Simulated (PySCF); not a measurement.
# Geometry relaxation, with input and output: C2H2F2 (charge +1) (part 1 of 2)

System: C2H2F2, charge +1, multiplicity 2.
Method: B3LYP/6-31G*, UKS (PySCF 2.14.0).

The atoms were displaced at random from an optimised geometry. The geometry is that of the parent species in another charge or spin state. Figures and captions count atoms from 1; the log counts them from 0 in places.

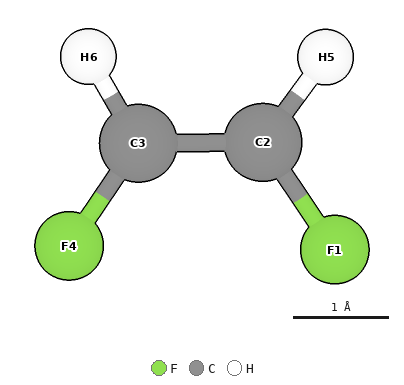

**Figure 1.** The structure as given in the input (ball-and-stick view, seen on its broad side; atoms are numbered from 1 in the order of the input). Bond lengths as drawn: C–C 1.32 Å, C–F 1.30 to 1.36 Å and C–H 1.06 to 1.11 Å.

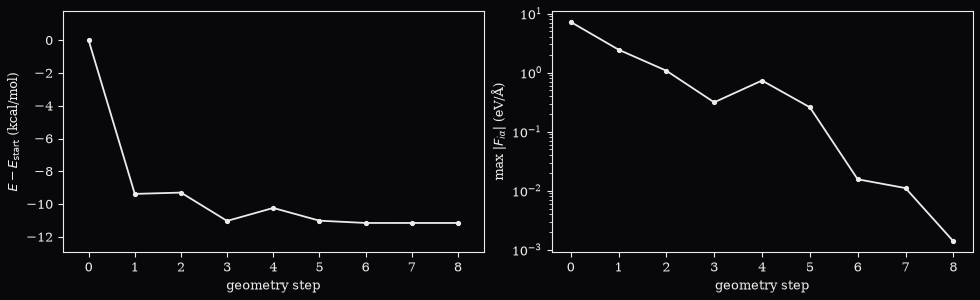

**Figure 2.** Progress of the relaxation, step by step (steps are counted from 0).

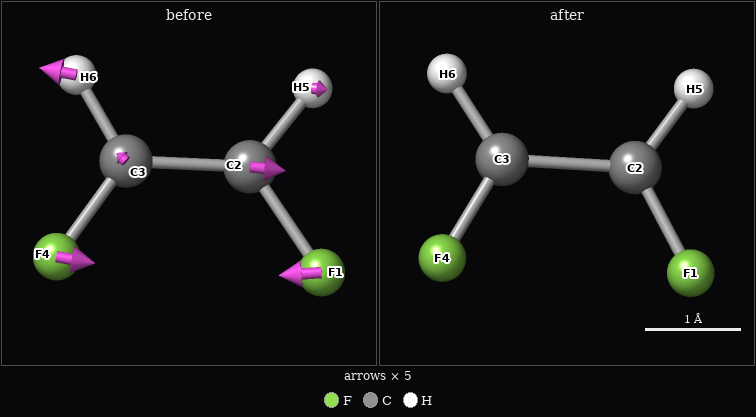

**Figure 3.** Before (left) and after (right) the relaxation, at one scale (ball-and-stick view, seen at a tilt). The pink arrows give the displacements, magnified 5 times. F1 moves most after the best rigid fit: 0.091 Å. By element the largest moves are F 0.091 Å, H 0.081 Å, C 0.076 Å. Among the contacts that change: C2–C3 1.320 → 1.416 Å, F1–C2 1.364 → 1.279 Å, C3–H6 1.060 → 1.090 Å, C3–F4 1.303 → 1.279 Å. Among the angles that change: F1–C2–H5 109.5° → 117.6°, C2–C3–F4 124.2° → 118.7°, C2–C3–H6 120.0° → 123.7°. After 8 geometry steps the energy has fallen by 11.2 kcal/mol. Largest force component: 7.2 eV/Å at the start, 0.0014 eV/Å at the end. (Atoms are counted from 1 in the order of the input.)

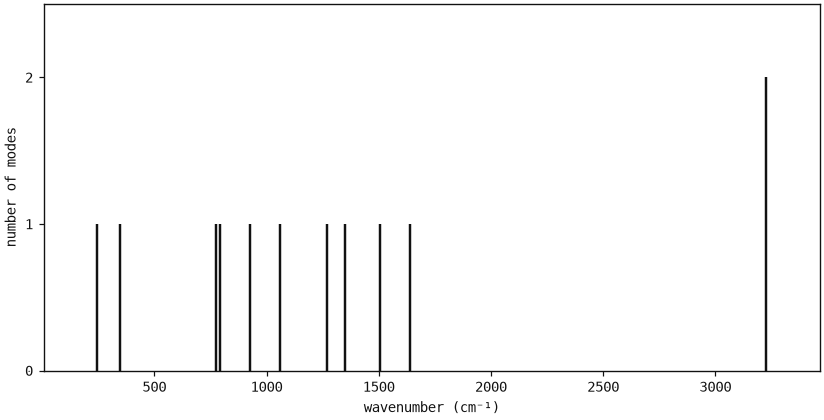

**Figure 4.** Harmonic vibrational wavenumbers from the force constants; neighbouring modes closer than 14 cm⁻¹ are counted in one stick. 12 modes from 245 to 3234 cm⁻¹, none imaginary.

The input and output of the run follow.

### The input (input.py)
```python
from pyscf import gto, dft, symm
from pyscf.hessian import thermo
from pyscf.geomopt.geometric_solver import kernel as optimise

mol = gto.M(
    atom='''
F        0.214621      -0.835782      -1.535928
C        0.400825       0.036765      -0.503816
C       -0.347782       0.057882       0.583778
F       -1.378615      -0.715318       0.779320
H        1.275538       0.691407      -0.723039
H       -0.131048       0.741981       1.364156
''',
    charge=1,
    spin=1,
    verbose=3,
    max_memory=1860,
    basis='6-31g*',
)

mf = dft.UKS(mol, xc='b3lyp')
mf.conv_tol = 1e-10
mf.grids.level = 4
mf = mf.newton()
converged, mol_eq = optimise(mf, maxsteps=80)
print('converged:', converged)
print(mol_eq.tostring())

mf.reset(mol_eq)
mol = mol_eq
mf.kernel()
e_tot = mf.e_tot
print(f'total energy: {e_tot:.8f} hartree')
hess = mf.Hessian().kernel()
modes = thermo.harmonic_analysis(mol, hess)
thermo.dump_normal_mode(mol, modes)
symm.geom.TOLERANCE = 1e-3  # for the symmetry number
th = thermo.thermo(mf, modes['freq_au'], 298.15, 101325)
thermo.dump_thermo(mol, th)
```

Command:
```bash
OMP_NUM_THREADS=1 python input.py
```

### Output
```
#|     Arguments passed to driver run_optimizer():      |#
customengine              <pyscf.geomopt.geometric_solver.PySCFEngine object>
maxiter                   80
----------------------------------------------------------
Custom engine selected.
Bonds will be generated from interatomic distances less than 1.20 times sum of covalent radii
18 internal coordinates being used (instead of 18 Cartesians)
Internal coordinate system (atoms numbered from 1):
Distance 1-2
Distance 2-3
Distance 2-5
Distance 3-4
Distance 3-6
Angle 1-2-5
Angle 3-2-5
Angle 2-3-6
Angle 4-3-6
Out-of-Plane 2-1-3-5
Out-of-Plane 3-2-4-6
Dihedral 1-2-3-4
Dihedral 1-2-3-6
Dihedral 5-2-3-4
Dihedral 5-2-3-6
Translation-X 1-6
Translation-Y 1-6
Translation-Z 1-6
Rotation-A 1-6
Rotation-B 1-6
Rotation-C 1-6
<class 'geometric.internal.Distance'> : 5
<class 'geometric.internal.Angle'> : 4
<class 'geometric.internal.OutOfPlane'> : 2
<class 'geometric.internal.Dihedral'> : 4
<class 'geometric.internal.TranslationX'> : 1
<class 'geometric.internal.TranslationY'> : 1
<class 'geometric.internal.TranslationZ'> : 1
<class 'geometric.internal.RotationA'> : 1
<class 'geometric.internal.RotationB'> : 1
<class 'geometric.internal.RotationC'> : 1
> ===== Optimization Info: ====
> Job type: Energy minimization
> Maximum number of optimization cycles: 80
> Initial / maximum trust radius (Angstrom): 0.100 / 0.300
> Convergence Criteria:
> Will converge when all 5 criteria are reached:
>  |Delta-E| < 1.00e-06
>  RMS-Grad  < 3.00e-04
>  Max-Grad  < 4.50e-04
>  RMS-Disp  < 1.20e-03
>  Max-Disp  < 1.80e-03
> === End Optimization Info ===

Geometry optimization cycle 1
Cartesian coordinates (Angstrom)
 Atom        New coordinates             dX        dY        dZ
   F   0.214621  -0.835782  -1.535928    0.000000  0.000000  0.000000
   C   0.400825   0.036765  -0.503816    0.000000  0.000000  0.000000
   C  -0.347782   0.057882   0.583778    0.000000  0.000000  0.000000
   F  -1.378615  -0.715318   0.779320    0.000000  0.000000  0.000000
   H   1.275538   0.691407  -0.723039    0.000000  0.000000  0.000000
   H  -0.131048   0.741981   1.364156    0.000000  0.000000 -0.000000

WARN: Mole.unit (angstrom) is changed to Bohr

WARN: HOMO -0.272556137824245 >= LUMO -0.272556137824246

converged SCF energy = -276.666777424299  <S^2> = 0.75168879  2S+1 = 2.0016881
--------------- SecondOrderUKS_Scanner gradients ---------------
         x                y                z
0 F     0.0014454701    -0.0372237956    -0.0548363156
1 C    -0.0654172529     0.0359359421     0.1405865230
2 C     0.0733034630     0.0210075765    -0.0657374312
3 F    -0.0210956327    -0.0113180205     0.0093119086
4 H     0.0144104270     0.0056200218    -0.0109191982
5 H    -0.0026522561    -0.0140263346    -0.0184127834
----------------------------------------------
cycle 1: E = -276.666777424  dE = -276.667  norm(grad) = 0.203537
Step    0 : Gradient = 8.309e-02/1.592e-01 (rms/max) Energy = -276.6667774243
Hessian Eigenvalues: 2.30000e-02 2.76073e-02 2.80889e-02 ... 5.20913e-01 6.18071e-01 6.62744e-01

Geometry optimization cycle 2
Cartesian coordinates (Angstrom)
 Atom        New coordinates             dX        dY        dZ
   F   0.120240  -0.846048  -1.424764   -0.094381 -0.010266  0.111164
   C   0.445316   0.059611  -0.530926    0.044491  0.022846 -0.027110
   C  -0.339368   0.079403   0.606475    0.008414  0.021521  0.022697
   F  -1.324661  -0.747419   0.658403    0.053954 -0.032101 -0.120917
   H   1.309809   0.682441  -0.786557    0.034271 -0.008966 -0.063518
   H  -0.177708   0.749019   1.441953   -0.046660  0.007038  0.077797
converged SCF energy = -276.681725301438  <S^2> = 0.7515754  2S+1 = 2.0015748
--------------- SecondOrderUKS_Scanner gradients ---------------
         x                y                z
0 F    -0.0086788151    -0.0203870473    -0.0160436690
1 C    -0.0100577734     0.0253084669     0.0477294341
2 C     0.0187918032     0.0030981597    -0.0176832043
3 F    -0.0062882418    -0.0065965652    -0.0035547645
4 H     0.0045037334     0.0003789537    -0.0053579301
5 H     0.0017405182    -0.0018233739    -0.0050931233
----------------------------------------------
cycle 2: E = -276.681725301  dE = -0.0149479  norm(grad) = 0.0679756
Step    1 : Displace = 9.814e-02/1.461e-01 (rms/max) Trust = 1.000e-01 (=) Grad = 2.775e-02/5.495e-02 (rms/max) E (change) = -276.6817253014 (-1.495e-02) Quality = 0.920
Hessian Eigenvalues: 2.29981e-02 2.75999e-02 2.80866e-02 ... 4.53008e-01 5.80081e-01 6.60373e-01

Geometry optimization cycle 3
Cartesian coordinates (Angstrom)
 Atom        New coordinates             dX        dY        dZ
   F   0.230350  -0.798046  -1.538205    0.110110  0.048002 -0.113442
   C   0.432136  -0.003961  -0.581910   -0.013180 -0.063571 -0.050984
   C  -0.368191   0.066777   0.611251   -0.028823 -0.012627  0.004776
   F  -1.358416  -0.712376   0.785169   -0.033756  0.035043  0.126765
   H   1.268988   0.656982  -0.745603   -0.040820 -0.025458  0.040954
   H  -0.172114   0.769258   1.434113    0.005594  0.020239 -0.007840
converged SCF energy = -276.681598776376  <S^2> = 0.75154818  2S+1 = 2.0015476
--------------- SecondOrderUKS_Scanner gradients ---------------
         x                y                z
0 F     0.0143943679     0.0187834546     0.0078908007
1 C    -0.0010602269    -0.0176868055    -0.0209883916
2 C    -0.0100348470    -0.0020985886     0.0068655027
3 F     0.0052916236     0.0067589660     0.0038145746
4 H    -0.0058791699    -0.0077245389    -0.0052700175
5 H    -0.0027083396     0.0019484599     0.0076740354
----------------------------------------------
cycle 3: E = -276.681598776  dE = 0.000126525  norm(grad) = 0.0425352
Step    2 : Displace = 9.835e-02/1.665e-01 (rms/max) Trust = 1.414e-01 (+) Grad = 1.736e-02/2.747e-02 (rms/max) E (change) = -276.6815987764 (+1.265e-04) Quality = -0.025
Hessian Eigenvalues: 2.29457e-02 2.75950e-02 2.80949e-02 ... 5.04456e-01 5.77171e-01 6.62274e-01

Geometry optimization cycle 4
Cartesian coordinates (Angstrom)
 Atom        New coordinates             dX        dY        dZ
   F   0.160448  -0.821855  -1.479657   -0.069902 -0.023809  0.058548
   C   0.450584   0.023205  -0.567568    0.018448  0.027165  0.014342
   C  -0.357327   0.067822   0.599778    0.010864  0.001045 -0.011473
   F  -1.343655  -0.732680   0.735882    0.014762 -0.020304 -0.049287
   H   1.298006   0.682171  -0.746871    0.029018  0.025189 -0.001268
   H  -0.175421   0.760395   1.423499   -0.003307 -0.008863 -0.010614
converged SCF energy = -276.684354191538  <S^2> = 0.75154991  2S+1 = 2.0015493
--------------- SecondOrderUKS_Scanner gradients ---------------
         x                y                z
0 F     0.0001082103     0.0020502896     0.0018179736
1 C     0.0061170083     0.0009764497    -0.0026136610
2 C    -0.0038566058    -0.0038043210    -0.0037106452
3 F    -0.0009538655     0.0013570682     0.0040461425
4 H    -0.0008943308    -0.0006134084    -0.0010842651
5 H    -0.0005024120     0.0000441891     0.0015327557
----------------------------------------------
cycle 4: E = -276.684354192  dE = -0.00275542  norm(grad) = 0.0109506
Step    3 : Displace = 5.025e-02/9.498e-02 (rms/max) Trust = 4.918e-02 (-) Grad = 4.471e-03/6.723e-03 (rms/max) E (change) = -276.6843541915 (-2.755e-03) Quality = 0.978
Hessian Eigenvalues: 2.29467e-02 2.75534e-02 2.80833e-02 ... 5.14962e-01 5.80783e-01 6.68668e-01

Geometry optimization cycle 5
Cartesian coordinates (Angstrom)
 Atom        New coordinates             dX        dY        dZ
   F   0.130829  -0.841666  -1.459517   -0.029619 -0.019811  0.020140
   C   0.429030   0.025180  -0.556208   -0.021554  0.001976  0.011360
   C  -0.339431   0.093141   0.621743    0.017896  0.025319  0.021966
   F  -1.304512  -0.746348   0.656641    0.039142 -0.013668 -0.079241
   H   1.288713   0.672250  -0.747664   -0.009294 -0.009921 -0.000793
   H  -0.173186   0.775779   1.450840    0.002235  0.015384  0.027342
converged SCF energy = -276.683092300013  <S^2> = 0.75155396  2S+1 = 2.0015534
--------------- SecondOrderUKS_Scanner gradients ---------------
         x                y                z
0 F    -0.0003332300    -0.0070228361    -0.0091952157
1 C    -0.0143070303    -0.0044535116     0.0103779560
2 C     0.0048766462     0.0111901851     0.0117610007
3 F     0.0066344380    -0.0013945421    -0.0118560112
4 H     0.0016479489     0.0019287093     0.0012854258
5 H     0.0015023025    -0.0002555494    -0.0023796950
----------------------------------------------
cycle 5: E = -276.6830923  dE = 0.00126189  norm(grad) = 0.0309214
Step    4 : Displace = 4.634e-02/8.991e-02 (rms/max) Trust = 6.955e-02 (+) Grad = 1.262e-02/1.823e-02 (rms/max) E (change) = -276.6830923000 (+1.262e-03) Quality = -1.828
Rejecting step - quality is lower than -1.0
Hessian Eigenvalues: 2.29467e-02 2.75534e-02 2.80833e-02 ... 5.14962e-01 5.80783e-01 6.68668e-01

Geometry optimization cycle 6
Cartesian coordinates (Angstrom)
 Atom        New coordinates             dX        dY        dZ
   F   0.143467  -0.831276  -1.469873    0.012638  0.010390 -0.010356
   C   0.440988   0.021866  -0.560102    0.011959 -0.003314 -0.003894
   C  -0.347927   0.082802   0.611089   -0.008496 -0.010340 -0.010654
   F  -1.322039  -0.740991   0.693215   -0.017527  0.005356  0.036574
   H   1.292719   0.676759  -0.747323    0.004006  0.004509  0.000342
   H  -0.174893   0.769711   1.438265   -0.001707 -0.006068 -0.012576
converged SCF energy = -276.68433012966  <S^2> = 0.75155094  2S+1 = 2.0015503
--------------- SecondOrderUKS_Scanner gradients ---------------
         x                y                z
0 F    -0.0001743818    -0.0025032458    -0.0044802852
1 C    -0.0041667761    -0.0027753855     0.0047850970
2 C     0.0007463679     0.0050423368     0.0042356150
3 F     0.0028377569    -0.0005422351    -0.0042223596
4 H     0.0001601383     0.0009220143     0.0001010353
5 H     0.0006115237    -0.0001360611    -0.0004211648
----------------------------------------------
cycle 6: E = -276.68433013  dE = -0.00123783  norm(grad) = 0.0120783
Step    5 : Displace = 2.511e-02/4.872e-02 (rms/max) Trust = 2.317e-02 (x) Grad = 4.931e-03/6.925e-03 (rms/max) E (change) = -276.6843301297 (+2.406e-05) Quality = -0.045
Hessian Eigenvalues: 2.29479e-02 2.75575e-02 2.80677e-02 ... 5.76892e-01 6.06148e-01 7.47714e-01
```

The PySCF run behind this (6 atoms in its input) took 5.6 min on one thread of Arm Neoverse V1. The host was shared with other jobs.
